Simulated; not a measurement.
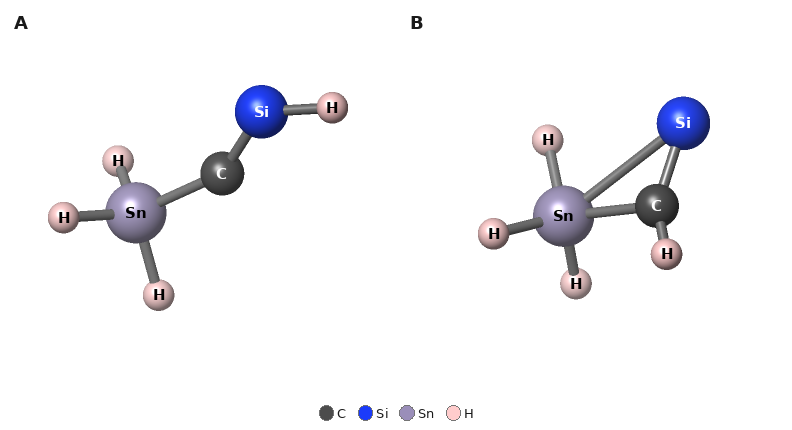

2 stationary structures of one formula. Geometries: PBE0-D4/def2-TZVP. Electronic energies: PBE0-D4/def2-TZVPP, without zero-point energy. No frequency run is at hand to confirm each as a minimum. Each is one conformer, not always the lowest.

**Rank them by energy, lowest first.**

B is lowest (Cs); A lies 1.959 eV above it.

Give E(B) − E(A) in eV at these levels too: B3LYP-D4/def2-TZVPP; RHF-CCSD(T) (frozen core)/def2-TZVPP; ωB97M-V/def2-TZVPP; r2SCAN-D4/def2-TZVPP; PBE-D4/def2-TZVPP; PBE0-D4/def2-TZVP; PBE0-D4/def2-TZVPP.

```
                               level  E(B) − E(A) (eV)
                 B3LYP-D4/def2-TZVPP            −1.860
RHF-CCSD(T) (frozen core)/def2-TZVPP            −1.678
                  ωB97M-V/def2-TZVPP            −2.095
                r2SCAN-D4/def2-TZVPP            −1.777
                   PBE-D4/def2-TZVPP            −1.766
                   PBE0-D4/def2-TZVP            −1.953
                  PBE0-D4/def2-TZVPP            −1.959
```

Timing: 14 timed runs behind this (inputs of 7 atoms) took 2.2 to 63 s of wall time each (median 4.9 s), on 2 threads of Arm Neoverse V1. Of these: PBE-D4/def2-TZVPP (2 runs), 2.2 s each; CCSD(T)/def2-TZVPP (2 runs), 61 to 63 s each. This isn't a like-for-like benchmark. The hosts were shared with other jobs. The program was a development build.
